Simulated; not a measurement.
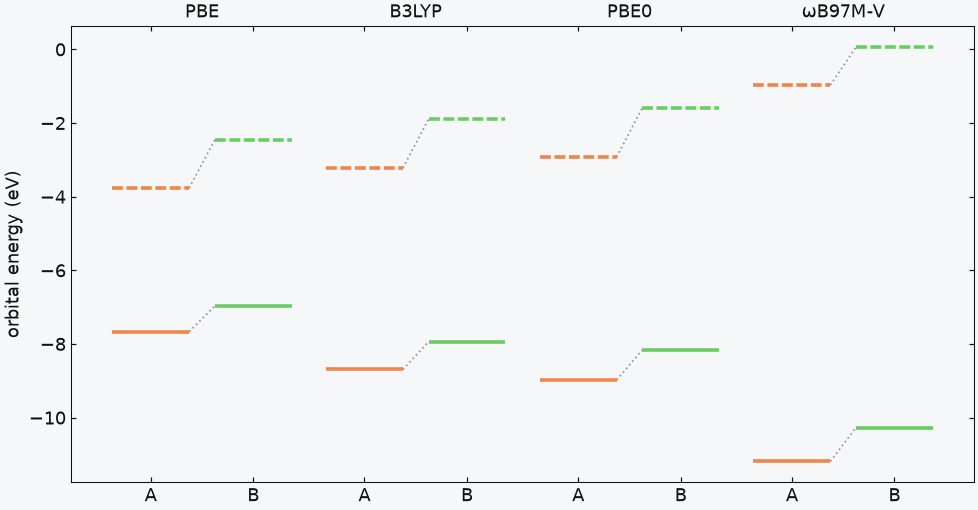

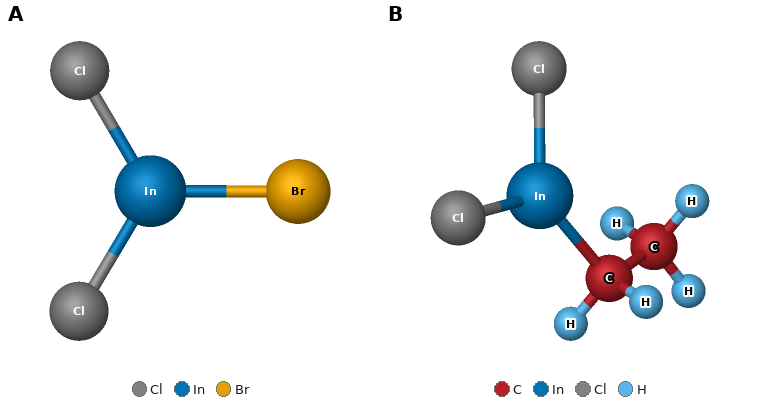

One change: A, InBrCl₂ (SMILES [Cl][In]([Cl])[Br]), becomes B, C₂H₅Cl₂In (SMILES C[CH2][In]([Cl])[Cl]). Br on In is replaced by C₂H₅. HOMO (solid) and LUMO (dashed) computed in def2-TZVPP at PBE0-D4/def2-TZVP geometries, both minima by their frequencies, gas phase. Empty levels above zero depend strongly on the basis.

**What does the change do to HOMO and LUMO?**

PBE: the HOMO rises by 0.70 eV, the LUMO rises by 1.31 eV, and the separation goes from 3.90 to 4.51 eV. B3LYP: the HOMO rises by 0.75 eV, the LUMO rises by 1.32 eV, and the separation goes from 5.47 to 6.04 eV. PBE0: the HOMO rises by 0.81 eV, the LUMO rises by 1.33 eV, and the separation goes from 6.06 to 6.57 eV. ωB97M-V: the HOMO rises by 0.92 eV, the LUMO rises by 1.03 eV, and the separation goes from 10.22 to 10.33 eV.

**Do the functionals agree on the effect?**

They agree on the direction for both levels; the HOMO shift lies between 0.70 and 0.92 eV and the LUMO shift between 1.03 and 1.33 eV, while the separations themselves differ by up to 6.3 eV between functionals.

Note: core potentials past krypton; spin-orbit coupling is left out, and with In it can shift these values; one conformer of each flexible molecule.
